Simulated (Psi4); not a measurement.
## Energy and gradient calculation, with input and output: Si2H4F2

System: Si2H4F2, SMILES F[SiH2][SiH2]F.
Method: PBE/def2-TZVP, RKS (Psi4 1.11).

The geometry comes from this level: PBE0-D4/def2-TZVP.

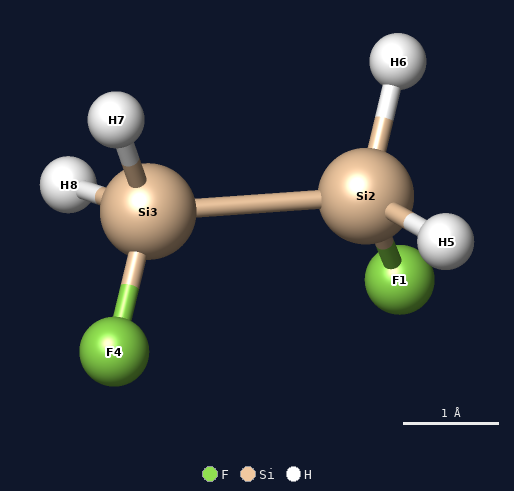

Figure 1. The structure (ball-and-stick view, seen at a tilt; atoms are numbered from 1 in the order of the input). Bond lengths as drawn: F–Si 1.60 Å, H–Si 1.49 Å and Si–Si 2.35 Å.

**Results in brief**

| quantity | value |
| --- | --- |
| outcome | converged |
| total energy | −780.795544 hartree |
| basis functions | 160 |
| largest force | 0.631 eV/Å |
| HOMO | −7.18 eV |
| LUMO | −1.87 eV |
| dipole moment | 1.63 D |
| hardware | 1 thread of Intel Xeon @ 2.50GHz (Skylake/Cascade Lake), 16 GiB of memory available, shared host |
| wall time | 19 s |
| peak memory | 0.84 GiB |

**Input file (calc.dat)**
```
memory 1.6 GB

molecule system {
  0 1
  F     -1.934800     1.205800    -0.274500
  Si    -0.357800     1.128100     0.012400
  Si     0.358600    -1.109600     0.044100
  F      0.281000    -1.742000    -1.428800
  H      0.340100     1.914200    -1.037000
  H     -0.099800     1.743700     1.341600
  H      1.774800    -1.164000     0.495400
  H     -0.477100    -1.941900     0.946800
  units angstrom
  symmetry c1
}

set {
  basis                     def2-TZVP
  reference                 rks
  scf_type                  df
  orbital_optimizer_package ooo
}

energy_value, wavefunction = gradient('pbe', return_wfn=True)
print_variables()
```

Run as:
```bash
psi4 calc.dat calc.out -n 1
```

**The program's output**
```
Psi4 1.11 release

gradient() will perform analytic gradient computation.

   => Loading Basis Set <=

    Name: DEF2-TZVP
    Role: ORBITAL
    Keyword: BASIS

         ---------------------------------------------------------
                                   SCF
                              RKS Reference
                        1 Threads,   1525 MiB Core
         ---------------------------------------------------------

  ==> Geometry <==

    Molecular point group: c1
    Full point group: C1

    Geometry (in Angstrom), charge = 0, multiplicity = 1:

       Center              X                  Y                   Z               Mass
    ------------   -----------------  -----------------  -----------------  -----------------
         F           -1.630181243090     1.298807439956     0.021664877010    18.998403162730
         SI          -0.053181243090     1.221107439956     0.308564877010    27.976926534650
         SI           0.663218756910    -1.016592560044     0.340264877010    27.976926534650
         F            0.585618756910    -1.648992560044    -1.132635122990    18.998403162730
         H            0.644718756910     2.007207439956    -0.740835122990     1.007825032230
         H            0.204818756910     1.836707439956     1.637764877010     1.007825032230
         H            2.079418756910    -1.070992560044     0.791564877010     1.007825032230
         H           -0.172481243090    -1.848892560044     1.242964877010     1.007825032230

  Running in c1 symmetry.

  Rotational constants: A =      0.29084  B =      0.07165  C =      0.06496 [cm^-1]
  Rotational constants: A =   8719.22152  B =   2147.97408  C =   1947.59287 [MHz]
  Nuclear repulsion =  221.605031983874795

  Charge       = 0
  Multiplicity = 1
  Electrons    = 50
  Nalpha       = 25
  Nbeta        = 25

  ==> Algorithm <==

  SCF Algorithm Type is DF.
  DIIS enabled.
  MOM disabled.
  Fractional occupation disabled.
  Guess Type is SAD.
  Energy threshold   = 1.00e-08
  Density threshold  = 1.00e-08
  Integral threshold = 1.00e-12

  ==> Primary Basis <==

  Basis Set: DEF2-TZVP
    Blend: DEF2-TZVP
    Number of shells: 64
    Number of basis functions: 160
    Number of Cartesian functions: 180
    Spherical Harmonics?: true
    Max angular momentum: 3

  ==> DFT Potential <==

   => LibXC <=

    Version 7.1.2

   => Composite Functional: PBE <=

    PBE GGA Exchange-Correlation Functional

    Deriv               =              1
    GGA                 =           TRUE
    Meta                =          FALSE

    Exchange Hybrid     =          FALSE
    MP2 Hybrid          =          FALSE

   => Exchange Functionals <=

    1.0000     XC_GGA_X_PBE

   => Correlation Functionals <=

    1.0000     XC_GGA_C_PBE

   => LibXC Density Thresholds  <==

    XC_GGA_C_PBE:  1.00E-12
    XC_GGA_X_PBE:  1.00E-15

   => Molecular Quadrature <=

    Radial Scheme          =       TREUTLER
    Pruning Scheme         =           NONE
    Nuclear Scheme         =       TREUTLER

    Blocking Scheme        =         OCTREE
    BS radius alpha        =              1
    Pruning alpha          =              1
    Radial Points          =             75
    Spherical Points       =            302
    Total Points           =         173314
    Total Blocks           =           1360
    Max Points             =            256
    Max Functions          =            156
    Weights Tolerance      =       1.00E-15

   => Loading Basis Set <=

    Name: (DEF2-TZVP AUX)
    Role: JKFIT
    Keyword: DF_BASIS_SCF

  ==> Integral Setup <==

  DFHelper Memory: AOs need 0.092 GiB; user supplied 0.586 GiB.
  SCF_SUBTYPE=INCORE selected. In-core MEM_DF algorithm will be used.
  Using in-core AOs.

  ==> MemDFJK: Density-Fitted J/K Matrices <==

    J tasked:                   Yes
    K tasked:                    No
    wK tasked:                   No
    Memory [MiB]:               599
    Algorithm:                 Core
    Schwarz Cutoff:           1E-12
    Mask sparsity (%):       7.6875
    Fitting Condition:        1E-10

   => Auxiliary Basis Set <=

  Basis Set: (DEF2-TZVP AUX)
    Blend: DEF2-UNIVERSAL-JKFIT
    Number of shells: 150
    Number of basis functions: 482
    Number of Cartesian functions: 576
    Spherical Harmonics?: true
    Max angular momentum: 4

  Cached 100.0% of DFT collocation blocks in 0.532 [GiB].

  Minimum eigenvalue in the overlap matrix is 2.0041283729E-03.
  Reciprocal condition number of the overlap matrix is 3.9496280082E-04.
    Using symmetric orthogonalization.

  ==> Pre-Iterations <==

  SCF Guess: Superposition of Atomic Densities via on-the-fly atomic UHF (no occupation information).

   -------------------------
    Irrep   Nso     Nmo
   -------------------------
     A        160     160
   -------------------------
    Total     160     160
   -------------------------

  ==> Iterations <==

                           Total Energy        Delta E     RMS |[F,P]|

   @DF-RKS iter SAD:  -780.27874293500406   -7.80279e+02   0.00000e+00
   @DF-RKS iter   1:  -780.64456587489997   -7.80645e+02   4.29501e-03 ADIIS+DIIS
   @DF-RKS iter   2:  -780.64456587489997    0.00000e+00   6.79780e-03 EDIIS+DIIS
   @DF-RKS iter   3:  -780.77034776347853   -1.25782e-01   1.68008e-03 EDIIS+DIIS
   @DF-RKS iter   4:  -780.79513207289608   -2.47843e-02   1.61579e-04 ADIIS+DIIS
   @DF-RKS iter   5:  -780.79543134271967   -2.99270e-04   7.68163e-05 ADIIS+DIIS
   @DF-RKS iter   6:  -780.79554195002845   -1.10607e-04   1.33670e-05 DIIS
   @DF-RKS iter   7:  -780.79554195002845    0.00000e+00   2.16854e-05 DIIS
   @DF-RKS iter   8:  -780.79554448911188   -2.53908e-06   9.46794e-07 DIIS
   @DF-RKS iter   9:  -780.79554449810962   -8.99774e-09   3.42491e-07 DIIS
   @DF-RKS iter  10:  -780.79554449900991   -9.00286e-10   9.93851e-08 DIIS
   @DF-RKS iter  11:  -780.79554449903492   -2.50111e-11   7.66115e-08 DIIS
   @DF-RKS iter  12:  -780.79554449911234   -7.74207e-11   1.76703e-08 DIIS
   @DF-RKS iter  13:  -780.79554449912575   -1.34150e-11   4.03328e-09 Converged
  Energy and wave function converged.

  ==> Post-Iterations <==

   Electrons on quadrature grid:
      Ntotal   =   49.9999867449 ; deviation = -1.326e-05

    Orbital Energies [Eh]
    ---------------------

    Doubly Occupied:

       1A    -65.439500     2A    -65.439491     3A    -24.254585
       4A    -24.254573     5A     -5.084787     6A     -5.084728
       7A     -3.497024     8A     -3.496945     9A     -3.493871
      10A     -3.493477    11A     -3.493374    12A     -3.493313
      13A     -1.091038    14A     -1.090408    15A     -0.529594
      16A     -0.488390    17A     -0.413613    18A     -0.404592
      19A     -0.399477    20A     -0.394620    21A     -0.392540
      22A     -0.371463    23A     -0.312299    24A     -0.308740
      25A     -0.263806

    Virtual:

      26A     -0.068599    27A     -0.053226    28A      0.000857
      29A      0.020894    30A      0.031664    31A      0.045056
      32A      0.060892    33A      0.106299    34A      0.128733
      35A      0.131976    36A      0.135167    37A      0.153613
      38A      0.183982    39A      0.189019    40A      0.214138
      41A      0.227480    42A      0.269107    43A      0.279206
      44A      0.290081    45A      0.297451    46A      0.326340
      47A      0.333546    48A      0.378708    49A      0.422800
      50A      0.426291    51A      0.439850    52A      0.465138
      53A      0.510945    54A      0.560823    55A      0.591574
      56A      0.614737    57A      0.625889    58A      0.654808
      59A      0.658216    60A      0.685701    61A      0.807005
      62A      0.816397    63A      0.837289    64A      0.865884
      65A      0.893902    66A      0.898807    67A      0.906451
      68A      0.918255    69A      0.922974    70A      0.936727
      71A      0.937993    72A      0.975179    73A      0.981354
      74A      1.000795    75A      1.033209    76A      1.046054
      77A      1.069667    78A      1.084886    79A      1.126270
      80A      1.136546    81A      1.142303    82A      1.155793
      83A      1.230134    84A      1.278957    85A      1.298343
      86A      1.341198    87A      1.440926    88A      1.450849
      89A      1.501588    90A      1.514939    91A      1.552473
      92A      1.749552    93A      1.771255    94A      1.793616
      95A      1.824921    96A      1.834807    97A      1.839705
      98A      1.866267    99A      1.923373   100A      1.935362
     101A      2.040032   102A      2.046379   103A      2.062989
     104A      2.077012   105A      2.177929   106A      2.194050
     107A      2.240317   108A      2.250963   109A      2.364255
     110A      2.384555   111A      2.456795   112A      2.457794
     113A      2.496255   114A      2.515432   115A      2.571295
     116A      2.614487   117A      2.717923   118A      2.789194
     119A      3.158036   120A      3.181169   121A      3.223810
     122A      3.240884   123A      3.555894   124A      3.568363
     125A      3.884147   126A      3.918716   127A      5.976990
     128A      5.984753   129A      6.026229   130A      6.106366
     131A      6.131225   132A      6.164279   133A      6.720626
     134A      6.720997   135A      6.723444   136A      6.724397
     137A      6.729894   138A      6.735533   139A      6.736307
     140A      6.740614   141A      6.771255   142A      6.775115
     143A      6.786197   144A      6.791511   145A      6.987640
     146A      6.993289   147A      8.141691   148A      8.143853
     149A      8.151995   150A      8.153302   151A      8.385293
     152A      8.387710   153A      8.414012   154A      8.419017
     155A      8.559363   156A      8.574853   157A     10.673784
     158A     10.815560   159A     56.399555   160A     56.428027

    Final Occupation by Irrep:
              A
    DOCC [    25 ]
    NA   [    25 ]
    NB   [    25 ]

  @DF-RKS Final Energy:  -780.79554449912121

   => Energetics <=

    Nuclear Repulsion Energy =            221.6050319838747953
    One-Electron Energy =               -1525.4988227053627270
    Two-Electron Energy =                 586.9340377354540124
    DFT Exchange-Correlation Energy =     -63.8357915130873579
    Empirical Dispersion Energy =           0.0000000000000000
    VV10 Nonlocal Energy =                  0.0000000000000000
    Total Energy =                       -780.7955444991212062

Computation Completed

Properties will be evaluated at   0.000000,   0.000000,   0.000000 [a0]

Properties computed using the SCF density matrix

 Multipole Moments:

 ------------------------------------------------------------------------------------
     Multipole            Electronic (a.u.)      Nuclear  (a.u.)        Total (a.u.)
 ------------------------------------------------------------------------------------

 L = 1.  Multiply by 2.5417464519 to convert [e a0] to [Debye]
 Dipole X            :         -3.1552393            3.5828033            0.4275640
 Dipole Y            :         -1.0576508            1.2010570            0.1434062
 Dipole Z            :         -3.3554317            3.8103377            0.4549060
 Magnitude           :                                                    0.6405589

 ------------------------------------------------------------------------------------

	total time  =         14 seconds =       0.23 minutes

         ------------------------------------------------------------
                                   SCF GRAD
         ------------------------------------------------------------

  ==> Geometry <==

    Molecular point group: c1
    Full point group: C1

    Geometry (in Angstrom), charge = 0, multiplicity = 1:

       Center              X                  Y                   Z               Mass
    ------------   -----------------  -----------------  -----------------  -----------------
         F           -1.630181243090     1.298807439956     0.021664877010    18.998403162730
         SI          -0.053181243090     1.221107439956     0.308564877010    27.976926534650
         SI           0.663218756910    -1.016592560044     0.340264877010    27.976926534650
         F            0.585618756910    -1.648992560044    -1.132635122990    18.998403162730
         H            0.644718756910     2.007207439956    -0.740835122990     1.007825032230
         H            0.204818756910     1.836707439956     1.637764877010     1.007825032230
         H            2.079418756910    -1.070992560044     0.791564877010     1.007825032230
         H           -0.172481243090    -1.848892560044     1.242964877010     1.007825032230

  Nuclear repulsion =  221.605031983874795

  ==> Basis Set <==

  Basis Set: DEF2-TZVP
    Blend: DEF2-TZVP
    Number of shells: 64
    Number of basis functions: 160
    Number of Cartesian functions: 180
    Spherical Harmonics?: true
    Max angular momentum: 3

  ==> DFJKGrad: Density-Fitted SCF Gradients <==

    Gradient:                    1
    J tasked:                  Yes
    K tasked:                   No
    wK tasked:                  No
    Integrals threads:           1
    Memory [MiB]:             1144
    Schwarz Cutoff:          1E-12
    Fitting Condition:       1E-10

   => Auxiliary Basis Set <=

  Basis Set: (DEF2-TZVP AUX)
    Blend: DEF2-UNIVERSAL-JKFIT
    Number of shells: 150
    Number of basis functions: 482
    Number of Cartesian functions: 576
    Spherical Harmonics?: true
    Max angular momentum: 4

  ==> DFT Potential <==

   => LibXC <=

    Version 7.1.2

   => Composite Functional: PBE <=

    PBE GGA Exchange-Correlation Functional

    Deriv               =              1
    GGA                 =           TRUE
    Meta                =          FALSE

    Exchange Hybrid     =          FALSE
    MP2 Hybrid          =          FALSE

   => Exchange Functionals <=

    1.0000     XC_GGA_X_PBE

   => Correlation Functionals <=

    1.0000     XC_GGA_C_PBE

   => LibXC Density Thresholds  <==

    XC_GGA_C_PBE:  1.00E-12
    XC_GGA_X_PBE:  1.00E-15

   => Molecular Quadrature <=

    Radial Scheme          =       TREUTLER
    Pruning Scheme         =           NONE
    Nuclear Scheme         =       TREUTLER

    Blocking Scheme        =         OCTREE
    BS radius alpha        =              1
    Pruning alpha          =              1
    Radial Points          =             75
    Spherical Points       =            302
    Total Points           =         173314
    Total Blocks           =           1360
    Max Points             =            256
    Max Functions          =            156
    Weights Tolerance      =       1.00E-15

  -Total Gradient:
     Atom            X                  Y                   Z
    ------   -----------------  -----------------  -----------------
       1        0.012077681343    -0.000809978375     0.001954481795
       2       -0.008643958164     0.002099589312    -0.001680406033
       3       -0.000044627280    -0.005012165099    -0.007502005771
       4        0.000302762508     0.004949729161     0.011192585288
       5       -0.001809174076    -0.001971485703     0.002419756917
       6       -0.000839107919    -0.001599236624    -0.003158910804
       7       -0.003386356038     0.000182343253    -0.001334669976
       8        0.001919713132     0.002019240022    -0.002340878303

	total time  =          4 seconds =       0.07 minutes

  Variable Map:
  ----------------------------------------------------------------------------
  "CURRENT ENERGY"              =>    -780.795544499121
  "CURRENT REFERENCE ENERGY"    =>    -780.795544499121
  "DFT FUNCTIONAL TOTAL ENERGY" =>    -780.795544499121
  "DFT TOTAL ENERGY"            =>    -780.795544499121
  "DFT VV10 ENERGY"             =>       0.000000000000
  "DFT XC ENERGY"               =>     -63.835791513087
  "GRID ELECTRONS ALPHA"        =>      24.999993372432
  "GRID ELECTRONS BETA"         =>      24.999993372432
  "GRID ELECTRONS TOTAL"        =>      49.999986744863
  "NUCLEAR REPULSION ENERGY"    =>     221.605031983875
  "ONE-ELECTRON ENERGY"         =>   -1525.498822705363
  "SCF ITERATION ENERGY"        =>    -780.795544499121
  "SCF ITERATIONS"              =>      13.000000000000
  "SCF TOTAL ENERGY"            =>    -780.795544499121
  "TWO-ELECTRON ENERGY"         =>     586.934037735454
  "XC GRID RADIAL POINTS"       =>      75.000000000000
  "XC GRID SPHERICAL POINTS"    =>     302.000000000000
  "XC GRID TOTAL POINTS"        =>  173314.000000000000

  Array Variable Map:
  ----------------------------------------------------------------------------
  "CURRENT DIPOLE"              =>       0.427563967363 ... 0.454905984732 1 by 3
  "CURRENT GRADIENT"            =>       0.012077681343 ... -0.002340878303 8 by 3
  "DFT TOTAL GRADIENT"          =>       0.012077681343 ... -0.002340878303 8 by 3
  "SCF DIPOLE"                  =>       0.427563967363 ... 0.454905984732 1 by 3
  "SCF TOTAL ENERGIES"          =>    -780.795544499121 ... -780.795544499121 1 by 1
  "SCF TOTAL GRADIENT"          =>       0.012077681343 ... -0.002340878303 8 by 3

    Psi4 run time: 0:00:17.74
```

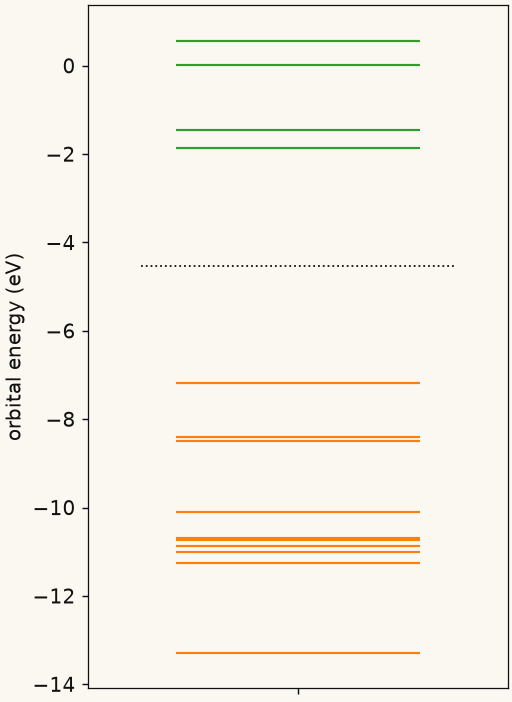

Figure 2. Orbital energies near the frontier; the dotted line parts filled from empty levels, and levels within 0.02 eV of each other stand side by side. Highest filled −7.18 eV, lowest empty −1.87 eV, 5.31 eV apart.
